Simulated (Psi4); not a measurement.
**Excited-state calculation, with input and output: BH3O2**

BH3O2, computed with TDDFT (BHLYP)/cc-pVTZ, RKS (Psi4 1.11).

The geometry comes from this level: PBE0-D4/def2-TZVP.

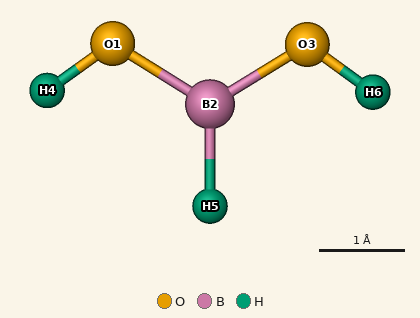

Fig. 1: The input geometry (ball-and-stick view, seen on its broad side; atoms are numbered from 1 in the order of the input).

## Results in brief

```tsv
quantity	value
outcome	converged
total energy	−177.189103 hartree
basis functions	132
HOMO	−10.71 eV
LUMO	1.96 eV
dipole moment	2.34 D
lowest excitation	8.72 eV
hardware	1 thread of AMD EPYC (Zen 3), 24 GiB of memory available, shared host
wall time	89 s
peak memory	1.3 GiB
```

## Notes

These settings are looser than, or depart from, a standard set-up, so the numbers are not reference values for this system. Further notes kept with the run: Coulomb fitting set used for exchange.

## Input file (bh3o2.inp)
```python
memory 1.6 GB

molecule {
  O     -1.176200    -0.524500    -0.251800
  B      0.049500     0.028100    -0.072900
  O      0.580600    -0.053800     1.172500
  H     -1.494700    -0.433500    -1.150600
  H      0.637800     0.565600    -0.976100
  H      1.445200     0.354100     1.232800
  units angstrom
  symmetry c1
}

set globals {
  basis cc-pVTZ
  puream true
  scf_type df
  dft_radial_points 99
  dft_spherical_points 590
  df_basis_scf def2-universal-jfit
  save_jk true
}

from psi4.driver.procrouting.response.scf_response import tdscf_excitations
e_tot, wfn = energy("bhhlyp", return_wfn=True)
states = tdscf_excitations(wfn, states=4, tda=False)
print_variables()
```

Launch command:
```bash
psi4 -n 1 bh3o2.inp bh3o2.out
```

## Output
```
Psi4 1.11 release

   => Loading Basis Set <=

    Name: CC-PVTZ
    Role: ORBITAL
    Keyword: BASIS

         ---------------------------------------------------------
                                   SCF
                              RKS Reference
                        1 Threads,   1525 MiB Core
         ---------------------------------------------------------

  ==> Geometry <==

    Molecular point group: c1
    Full point group: C1

    Geometry (in Angstrom), charge = 0, multiplicity = 1:

       Center              X                  Y                   Z               Mass
    ------------   -----------------  -----------------  -----------------  -----------------
         O           -0.993926393156    -0.340883878075    -0.534770583790    15.994914619570
         B            0.231773606844     0.211716121925    -0.355870583790    11.009305360000
         O            0.762873606844     0.129816121925     0.889529416210    15.994914619570
         H           -1.312426393156    -0.249883878075    -1.433570583790     1.007825032230
         H            0.820073606844     0.749216121925    -1.259070583790     1.007825032230
         H            1.627473606844     0.537716121925     0.949829416210     1.007825032230

  Running in c1 symmetry.

  Rotational constants: A =      2.30304  B =      0.33575  C =      0.29303 [cm^-1]
  Rotational constants: A =  69043.34606  B =  10065.47797  C =   8784.78839 [MHz]
  Nuclear repulsion =   66.705244531398947

  Charge       = 0
  Multiplicity = 1
  Electrons    = 24
  Nalpha       = 12
  Nbeta        = 12

  ==> Algorithm <==

  SCF Algorithm Type is DF.
  DIIS enabled.
  MOM disabled.
  Fractional occupation disabled.
  Guess Type is SAD.
  Energy threshold   = 1.00e-06
  Density threshold  = 1.00e-06
  Integral threshold = 1.00e-12

  ==> Primary Basis <==

  Basis Set: CC-PVTZ
    Blend: CC-PVTZ
    Number of shells: 48
    Number of basis functions: 132
    Number of Cartesian functions: 150
    Spherical Harmonics?: true
    Max angular momentum: 3

  ==> DFT Potential <==

   => LibXC <=

    Version 7.1.2

   => Composite Functional: BHANDHLYP <=

    BHandHLYP Hyb-GGA Exchange-Correlation Functional

    Defined through Gaussian implementation.

    Deriv               =              1
    GGA                 =           TRUE
    Meta                =          FALSE

    Exchange Hybrid     =           TRUE
    MP2 Hybrid          =          FALSE

   => Exchange Functionals <=

    0.5000         Becke 88

   => Exact (HF) Exchange <=

    0.5000               HF

   => Correlation Functionals <=

    1.0000   Lee, Yang & Parr

   => LibXC Density Thresholds  <==

    XC_HYB_GGA_XC_BHANDHLYP:  1.00E-15

   => Molecular Quadrature <=

    Radial Scheme          =       TREUTLER
    Pruning Scheme         =           NONE
    Nuclear Scheme         =       TREUTLER

    Blocking Scheme        =         OCTREE
    BS radius alpha        =              1
    Pruning alpha          =              1
    Radial Points          =             99
    Spherical Points       =            590
    Total Points           =         336488
    Total Blocks           =           2461
    Max Points             =            256
    Max Functions          =            132
    Weights Tolerance      =       1.00E-15

   => Loading Basis Set <=

    Name: DEF2-UNIVERSAL-JFIT
    Role: JKFIT
    Keyword: DF_BASIS_SCF

  ==> Integral Setup <==

  DFHelper Memory: AOs need 0.027 GiB; user supplied 0.066 GiB.
  SCF_SUBTYPE=INCORE selected. In-core MEM_DF algorithm will be used.
  Using in-core AOs.

  ==> MemDFJK: Density-Fitted J/K Matrices <==

    J tasked:                   Yes
    K tasked:                   Yes
    wK tasked:                   No
    Memory [MiB]:                67
    Algorithm:                 Core
    Schwarz Cutoff:           1E-12
    Mask sparsity (%):       0.4362
    Fitting Condition:        1E-10

   => Auxiliary Basis Set <=

  Basis Set: DEF2-UNIVERSAL-JFIT
    Blend: DEF2-UNIVERSAL-JFIT
    Number of shells: 60
    Number of basis functions: 180
    Number of Cartesian functions: 219
    Spherical Harmonics?: true
    Max angular momentum: 4

  Cached 100.0% of DFT collocation blocks in 1.051 [GiB].

  Minimum eigenvalue in the overlap matrix is 1.0519332572E-03.
  Reciprocal condition number of the overlap matrix is 1.7980072599E-04.
    Using symmetric orthogonalization.

  ==> Pre-Iterations <==

  SCF Guess: Superposition of Atomic Densities via on-the-fly atomic UHF (no occupation information).

   -------------------------
    Irrep   Nso     Nmo
   -------------------------
     A        132     132
   -------------------------
    Total     132     132
   -------------------------

  ==> Iterations <==

                           Total Energy        Delta E     RMS |[F,P]|

   @DF-RKS iter SAD:  -176.37179301394434   -1.76372e+02   0.00000e+00
   @DF-RKS iter   1:  -176.97648287323355   -6.04690e-01   5.91352e-03 ADIIS/DIIS
   @DF-RKS iter   2:  -176.91587235657815    6.06105e-02   6.79408e-03 ADIIS/DIIS
   @DF-RKS iter   3:  -177.18832836180610   -2.72456e-01   3.12298e-04 ADIIS/DIIS
   @DF-RKS iter   4:  -177.18902463077356   -6.96269e-04   9.88960e-05 DIIS
   @DF-RKS iter   5:  -177.18910112691199   -7.64961e-05   1.35945e-05 DIIS
   @DF-RKS iter   6:  -177.18910282586404   -1.69895e-06   1.99362e-06 DIIS
   @DF-RKS iter   7:  -177.18910286768789   -4.18239e-08   4.45206e-07 DIIS
  Energy and wave function converged.

  ==> Post-Iterations <==

   Electrons on quadrature grid:
      Ntotal   =   24.0000004049 ; deviation = 4.049e-07

    Orbital Energies [Eh]
    ---------------------

    Doubly Occupied:

       1A    -19.692259     2A    -19.692247     3A     -7.118689
       4A     -1.178746     5A     -1.149314     6A     -0.675717
       7A     -0.572936     8A     -0.551478     9A     -0.477536
      10A     -0.467935    11A     -0.400760    12A     -0.393418

    Virtual:

      13A      0.072070    14A      0.072869    15A      0.084344
      16A      0.150040    17A      0.216314    18A      0.216429
      19A      0.227493    20A      0.237413    21A      0.405324
      22A      0.420710    23A      0.447985    24A      0.451463
      25A      0.475494    26A      0.526337    27A      0.565118
      28A      0.577147    29A      0.669474    30A      0.691364
      31A      0.719115    32A      0.733069    33A      0.733266
      34A      0.847087    35A      0.856007    36A      0.858958
      37A      0.925692    38A      0.939826    39A      0.973415
      40A      1.116626    41A      1.183251    42A      1.193978
      43A      1.209380    44A      1.335561    45A      1.367774
      46A      1.376690    47A      1.398032    48A      1.405596
      49A      1.573934    50A      1.649958    51A      1.686716
      52A      1.691850    53A      1.709684    54A      1.791531
      55A      1.839365    56A      1.906719    57A      1.912077
      58A      1.993548    59A      2.035713    60A      2.105811
      61A      2.126678    62A      2.165626    63A      2.246299
      64A      2.361017    65A      2.381240    66A      2.494587
      67A      2.561500    68A      2.581043    69A      2.583870
      70A      2.601306    71A      2.660022    72A      2.815278
      73A      3.022368    74A      3.055721    75A      3.272670
      76A      3.359077    77A      3.381348    78A      3.412691
      79A      3.502039    80A      3.521630    81A      3.698761
      82A      3.739074    83A      3.797661    84A      3.864557
      85A      3.937117    86A      3.946223    87A      3.954141
      88A      3.992199    89A      3.995642    90A      4.093573
      91A      4.238429    92A      4.250538    93A      4.304210
      94A      4.345489    95A      4.391630    96A      4.488409
      97A      4.543065    98A      4.553698    99A      4.623540
     100A      4.813415   101A      4.841255   102A      5.019523
     103A      5.205740   104A      5.211990   105A      5.403454
     106A      5.493529   107A      5.663855   108A      5.743694
     109A      5.756308   110A      5.826128   111A      5.915162
     112A      5.917480   113A      6.169454   114A      6.609037
     115A      6.668262   116A      6.747109   117A      6.768588
     118A      6.796473   119A      6.840672   120A      6.879099
     121A      6.939177   122A      6.952284   123A      6.977870
     124A      6.981128   125A      7.017894   126A      7.290975
     127A      7.308991   128A      7.601349   129A      7.649618
     130A      9.226760   131A     11.761587   132A     12.240008

    Final Occupation by Irrep:
              A
    DOCC [    12 ]
    NA   [    12 ]
    NB   [    12 ]

  @DF-RKS Final Energy:  -177.18910286768789

   => Energetics <=

    Nuclear Repulsion Energy =             66.7052445313989466
    One-Electron Energy =                -374.6817211675588624
    Two-Electron Energy =                 142.4102718355463537
    DFT Exchange-Correlation Energy =     -11.6228980670743205
    Empirical Dispersion Energy =           0.0000000000000000
    VV10 Nonlocal Energy =                  0.0000000000000000
    Total Energy =                       -177.1891028676878932

Computation Completed

Properties will be evaluated at   0.000000,   0.000000,   0.000000 [a0]

Properties computed using the SCF density matrix

 Multipole Moments:

 ------------------------------------------------------------------------------------
     Multipole            Electronic (a.u.)      Nuclear  (a.u.)        Total (a.u.)
 ------------------------------------------------------------------------------------

 L = 1.  Multiply by 2.5417464519 to convert [e a0] to [Debye]
 Dipole X            :         -0.3926790            0.8419988            0.4493198
 Dipole Y            :         -0.3588100            0.7692828            0.4104728
 Dipole Z            :          0.6027411           -1.2927503           -0.6900092
 Magnitude           :                                                    0.9200483

 ------------------------------------------------------------------------------------

	total time  =         11 seconds =       0.18 minutes

******************************************************************************************
**********                               WARNING                                **********
**********       The names of excited state variables changed between 1.5       **********
**********     and 1.6. For a quick solution, remove the symmetry specifier     **********
**********   from the variable name. For full details, see 'Notes on Psivars'   **********
**********                        in the documentation.                         **********
******************************************************************************************

         ---------------------------------------------------------
                         TDSCF excitation energies
         ---------------------------------------------------------

  ==> Options <==

     Residual threshold  : 1.0000e-04
     Initial guess       : denominators
     Reference           : RHF
     Solver type         : RPA (Hamiltonian)

  ==> Requested Excitations <==

      4 singlet states with A symmetry

  ==> Seeking the lowest 4 singlet states with A symmetry

                        Generalized Hamiltonian Solver

  ==> Options <==

    Max number of iterations        = 60
    Eigenvector tolerance           = 1.0000e-04
    Max number of expansion vectors = 800

  => Iterations <=
                              Max[D[value]]     Max[|R|]   # vectors
  HamiltonianSolver iter   1:   3.59346e-01  1.59238e-01     16
  HamiltonianSolver iter   2:   9.45391e-03  5.69454e-02     24
  HamiltonianSolver iter   3:   4.99206e-04  1.44189e-02     32
  HamiltonianSolver iter   4:   2.79380e-05  4.68524e-03     40
  HamiltonianSolver iter   5:   1.46376e-06  1.27796e-03     48
  HamiltonianSolver iter   6:   1.30776e-07  3.39596e-04     56
  HamiltonianSolver iter   7:   7.22679e-09  9.34609e-05     64      Converged

******************************************************************************************
**********                               WARNING                                **********
**********  Length-gauge rotatory strengths are **NOT** gauge-origin invariant  **********
******************************************************************************************

                                    Excitation Energy         Total Energy        Oscillator Strength             Rotatory Strength
     #   Sym: GS->ES (Trans)        au              eV              au          au (length)    au (velocity)    au (length)    au (velocity)
    ---- -------------------- --------------- --------------- --------------- --------------- --------------- --------------- ---------------
     1        A->A (1 A)       0.32031         8.71614        -176.86879       0.0181          0.0185          0.0000          0.0000
     2        A->A (1 A)       0.34272         9.32593        -176.84638       0.0000          0.0000         -0.0000         -0.0000
     3        A->A (1 A)       0.35131         9.55960        -176.83779       0.0055          0.0107          0.0000          0.0000
     4        A->A (1 A)       0.35233         9.58732        -176.83678       0.0479          0.0829          0.0003          0.0004

Contributing excitations and de-excitations
Only contributions with abs(coeff) > 1.00e-01 will be printed:

Excited State    1 (1 A):   0.32031 au   142.25 nm f = 0.0181
  Sums of squares: Xssq =  1.001491e+00; Yssq =  1.490584e-03; Xssq - Yssq =  1.000000e+00
     12a  ->  14a     0.981952 (96.423%)
     12a  ->  20a     0.167004 ( 2.789%)

Excited State    2 (1 A):   0.34272 au   132.95 nm f = 0.0000
  Sums of squares: Xssq =  1.000458e+00; Yssq =  4.580751e-04; Xssq - Yssq =  1.000000e+00
     10a  ->  15a     0.340082 (11.566%)
     11a  ->  13a     0.931225 (86.718%)

Excited State    3 (1 A):   0.35131 au   129.70 nm f = 0.0055
  Sums of squares: Xssq =  1.000574e+00; Yssq =  5.736968e-04; Xssq - Yssq =  1.000000e+00
      9a  ->  15a    -0.250894 ( 6.295%)
     12a  ->  13a    -0.956780 (91.543%)

Excited State    4 (1 A):   0.35233 au   129.32 nm f = 0.0479
  Sums of squares: Xssq =  1.000799e+00; Yssq =  7.989576e-04; Xssq - Yssq =  1.000000e+00
     10a  ->  13a    -0.416613 (17.357%)
     11a  ->  15a    -0.898986 (80.817%)

******************************************************************************************
**********                               WARNING                                **********
**********       The names of excited state variables changed between 1.5       **********
**********     and 1.6. For a quick solution, remove the symmetry specifier     **********
**********   from the variable name. For full details, see 'Notes on Psivars'   **********
**********                        in the documentation.                         **********
******************************************************************************************

  Variable Map:
  ----------------------------------------------------------------------------
  "CURRENT ENERGY"              =>    -177.189102867688
  "CURRENT REFERENCE ENERGY"    =>    -177.189102867688
  "DD SOLVATION ENERGY"         =>       0.000000000000
  "DFT FUNCTIONAL TOTAL ENERGY" =>    -177.189102867688
  "DFT TOTAL ENERGY"            =>    -177.189102867688
  "DFT VV10 ENERGY"             =>       0.000000000000
  "DFT XC ENERGY"               =>     -11.622898067074
  "GRID ELECTRONS ALPHA"        =>      12.000000202445
  "GRID ELECTRONS BETA"         =>      12.000000202445
  "GRID ELECTRONS TOTAL"        =>      24.000000404889
  "NUCLEAR REPULSION ENERGY"    =>      66.705244531399
  "ONE-ELECTRON ENERGY"         =>    -374.681721167559
  "PCM POLARIZATION ENERGY"     =>       0.000000000000
  "PE ENERGY"                   =>       0.000000000000
  "SCF ITERATION ENERGY"        =>    -177.189102867688
  "SCF ITERATIONS"              =>       7.000000000000
  "SCF TOTAL ENERGY"            =>    -177.189102867688
  "TWO-ELECTRON ENERGY"         =>     142.410271835546
  "XC GRID RADIAL POINTS"       =>      99.000000000000
  "XC GRID SPHERICAL POINTS"    =>     590.000000000000
  "XC GRID TOTAL POINTS"        =>  336488.000000000000

  Array Variable Map:
  ----------------------------------------------------------------------------
  "CURRENT DIPOLE"              =>       0.449319774499 ... -0.690009191437 1 by 3
  "SCF DIPOLE"                  =>       0.449319774499 ... -0.690009191437 1 by 3
  "SCF TOTAL ENERGIES"          =>    -176.371793013944 ... -177.189102867688 1 by 8

    Psi4 run time: 0:01:27.30
```

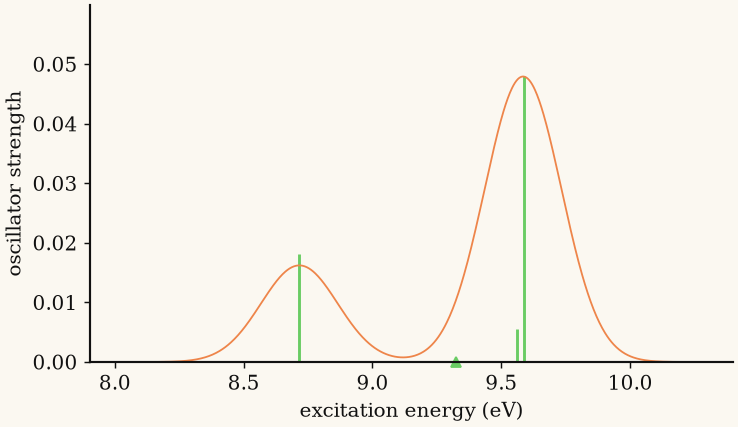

Fig. 2: Computed excitations as sticks (degenerate states added up, dark ones marked on the axis), with a Gaussian envelope of 0.35 eV full width at half maximum, scaled to the tallest. Of the 4 states the lowest lies at 8.72 eV (f = 0.018); the strongest line is at 9.59 eV, or 129 nm (f = 0.048).

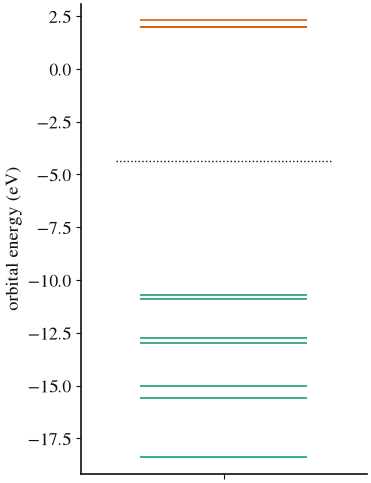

Fig. 3: Orbital energies near the frontier; the dotted line parts filled from empty levels, and levels within 0.02 eV of each other stand side by side. Highest filled −10.71 eV, lowest empty 1.96 eV, 12.67 eV apart.
